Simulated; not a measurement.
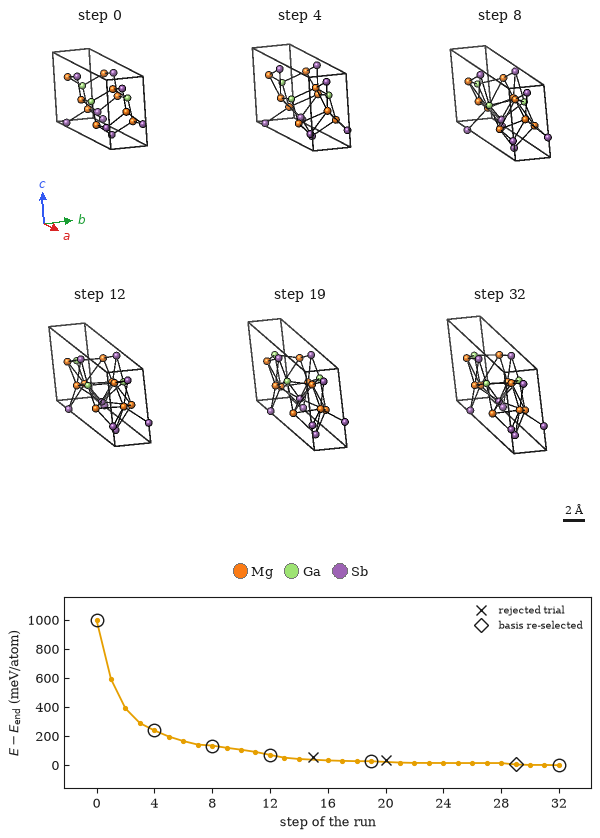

Frames of a relaxation of crystalline Mg₃GaSb₃ (built on the In3AsSe3-8 type type), marked on the history of the run. A ball-and-stick model of the conventional cell (2 times the calculation's cell), seen slightly off an axis. Lengths and directions refer to the drawn axes.

The calculation used DFT, PBEsol, plane waves, PAW. Settings: plane-wave cutoff 420 eV; k-point mesh 6 × 6 × 4; occupations fermi dirac; smearing width 0.03 eV; no spin polarisation; cell and atoms relaxed; force threshold 0.01 eV/Å; at most 120 steps.

> What happens along the run?

The run was cut off at its time limit before the relaxation converged, so the last structure is only a point on the way. A Mg atom moves most relative to the cell: 1.27 Å along [−3 0 −2]. Largest moves by element: Mg 1.27 Å, Sb 1.12 Å, Ga 1.10 Å. The drawn cell changes as follows: a 13.045 → 13.981 Å (+7.2 %), b 3.883 → 3.477 Å (−10.4 %), c 6.808 → 7.981 Å (+17.2 %), β 98.8° → 116.6°; the volume changes by +1.8 %. Near-neighbour distances that change, for instance: Mg–Sb 2.433 → 4.572 Å, Mg–Sb 4.676 → 2.968 Å, Mg–Sb 4.638 → 3.072 Å, Mg–Sb 4.544 → 2.985 Å. New bonds form, among them: Mg–Sb (4.54 → 2.98 Å), Mg–Sb (4.64 → 3.07 Å), Mg–Sb (4.68 → 2.97 Å). Bonds break, among them: Mg–Sb (2.43 → 4.57 Å). Bond angles that change, for instance: Ga–Mg–Sb 106.9° → 56.4°, Ga–Mg–Sb 104.1° → 59.3°, Mg–Sb–Mg 101.5° → 61.4°. The space group stays Cm (No. 8). The energy falls by 1000 meV per atom in 29 accepted moves (32 points after the start). Largest force component: 4.7 eV/Å at the start, 0.026 eV/Å at the end. Pressure: 17.94 GPa at the start and −0.01 GPa at the end. The line search rejected the trial steps at points 15, 20 of the run. The SCF was repeated once at an unchanged geometry on a basis and grid sized afresh for the cell, which shifted the energy by 9.9 meV per atom at most. Cost: 5.7 min on 4 threads of Arm Neoverse V1, with other jobs on the host, peak memory 0.72 GiB. From step 0 to 4: a Sb atom moves most (0.69 Å), volume +13.5 %, energy −761 meV per atom. From step 4 to 8: a Sb atom moves most (0.63 Å), volume −7.1 %, energy −104 meV per atom. From step 8 to 12: a Mg atom moves most (0.80 Å), volume +0.9 %, energy −64.1 meV per atom. From step 12 to 19: a Mg atom moves most (0.59 Å), volume −5.5 %, energy −43.6 meV per atom. From step 19 to 32: Mg and Sb atoms move most (0.25 Å), volume +1.2 %, energy −27.6 meV per atom.

```json
{"step": "0", "E − E(0), meV/atom": "0.00", "largest force component, eV/Å": "4.7212", "pressure, GPa": "17.94", "volume, Å³/atom": "24.342", "note": ""}
{"step": "1", "E − E(0), meV/atom": "-406.87", "largest force component, eV/Å": "2.4641", "pressure, GPa": "7.71", "volume, Å³/atom": "26.334", "note": ""}
{"step": "2", "E − E(0), meV/atom": "-609.02", "largest force component, eV/Å": "1.4622", "pressure, GPa": "3.65", "volume, Å³/atom": "27.025", "note": ""}
{"step": "3", "E − E(0), meV/atom": "-710.06", "largest force component, eV/Å": "0.4741", "pressure, GPa": "2.09", "volume, Å³/atom": "27.421", "note": ""}
{"step": "4", "E − E(0), meV/atom": "-760.56", "largest force component, eV/Å": "0.4521", "pressure, GPa": "0.75", "volume, Å³/atom": "27.628", "note": ""}
{"step": "5", "E − E(0), meV/atom": "-802.71", "largest force component, eV/Å": "0.5441", "pressure, GPa": "-0.55", "volume, Å³/atom": "27.939", "note": ""}
{"step": "6", "E − E(0), meV/atom": "-833.62", "largest force component, eV/Å": "0.3439", "pressure, GPa": "-0.35", "volume, Å³/atom": "27.184", "note": ""}
{"step": "7", "E − E(0), meV/atom": "-858.07", "largest force component, eV/Å": "0.2575", "pressure, GPa": "0.13", "volume, Å³/atom": "26.346", "note": ""}
{"step": "8", "E − E(0), meV/atom": "-864.96", "largest force component, eV/Å": "0.4640", "pressure, GPa": "1.19", "volume, Å³/atom": "25.669", "note": ""}
{"step": "9", "E − E(0), meV/atom": "-880.07", "largest force component, eV/Å": "0.2776", "pressure, GPa": "0.37", "volume, Å³/atom": "26.093", "note": ""}
{"step": "10", "E − E(0), meV/atom": "-893.33", "largest force component, eV/Å": "0.2137", "pressure, GPa": "0.04", "volume, Å³/atom": "26.160", "note": ""}
{"step": "11", "E − E(0), meV/atom": "-908.46", "largest force component, eV/Å": "0.2302", "pressure, GPa": "0.08", "volume, Å³/atom": "26.073", "note": ""}
{"step": "12", "E − E(0), meV/atom": "-929.01", "largest force component, eV/Å": "0.2682", "pressure, GPa": "-0.13", "volume, Å³/atom": "25.903", "note": ""}
{"step": "13", "E − E(0), meV/atom": "-948.21", "largest force component, eV/Å": "0.4156", "pressure, GPa": "0.36", "volume, Å³/atom": "25.385", "note": ""}
{"step": "15", "E − E(0), meV/atom": "-943.20", "largest force component, eV/Å": "1.1445", "pressure, GPa": "1.79", "volume, Å³/atom": "24.250", "note": "rejected"}
{"step": "16", "E − E(0), meV/atom": "-967.07", "largest force component, eV/Å": "0.1198", "pressure, GPa": "-0.07", "volume, Å³/atom": "25.034", "note": ""}
{"step": "17", "E − E(0), meV/atom": "-970.07", "largest force component, eV/Å": "0.0920", "pressure, GPa": "0.14", "volume, Å³/atom": "24.934", "note": ""}
{"step": "18", "E − E(0), meV/atom": "-972.34", "largest force component, eV/Å": "0.2428", "pressure, GPa": "-0.17", "volume, Å³/atom": "24.933", "note": ""}
{"step": "19", "E − E(0), meV/atom": "-972.61", "largest force component, eV/Å": "0.4149", "pressure, GPa": "-0.15", "volume, Å³/atom": "24.481", "note": ""}
{"step": "20", "E − E(0), meV/atom": "-966.74", "largest force component, eV/Å": "0.6032", "pressure, GPa": "1.05", "volume, Å³/atom": "24.176", "note": "rejected"}
{"step": "22", "E − E(0), meV/atom": "-984.23", "largest force component, eV/Å": "0.0430", "pressure, GPa": "0.10", "volume, Å³/atom": "24.413", "note": ""}
{"step": "23", "E − E(0), meV/atom": "-984.53", "largest force component, eV/Å": "0.0508", "pressure, GPa": "-0.06", "volume, Å³/atom": "24.443", "note": ""}
{"step": "24", "E − E(0), meV/atom": "-984.92", "largest force component, eV/Å": "0.0577", "pressure, GPa": "0.02", "volume, Å³/atom": "24.362", "note": ""}
{"step": "25", "E − E(0), meV/atom": "-985.13", "largest force component, eV/Å": "0.0358", "pressure, GPa": "0.03", "volume, Å³/atom": "24.335", "note": ""}
{"step": "26", "E − E(0), meV/atom": "-985.18", "largest force component, eV/Å": "0.0145", "pressure, GPa": "-0.05", "volume, Å³/atom": "24.346", "note": ""}
{"step": "27", "E − E(0), meV/atom": "-985.19", "largest force component, eV/Å": "0.0112", "pressure, GPa": "0.07", "volume, Å³/atom": "24.309", "note": ""}
{"step": "29", "E − E(0), meV/atom": "-995.12", "largest force component, eV/Å": "0.0147", "pressure, GPa": "0.67", "volume, Å³/atom": "24.330", "note": "same geometry, new basis"}
{"step": "30", "E − E(0), meV/atom": "-998.15", "largest force component, eV/Å": "0.0453", "pressure, GPa": "0.26", "volume, Å³/atom": "24.612", "note": ""}
{"step": "31", "E − E(0), meV/atom": "-998.28", "largest force component, eV/Å": "0.1849", "pressure, GPa": "-0.31", "volume, Å³/atom": "24.952", "note": ""}
{"step": "32", "E − E(0), meV/atom": "-1000.23", "largest force component, eV/Å": "0.0259", "pressure, GPa": "-0.01", "volume, Å³/atom": "24.768", "note": ""}
```
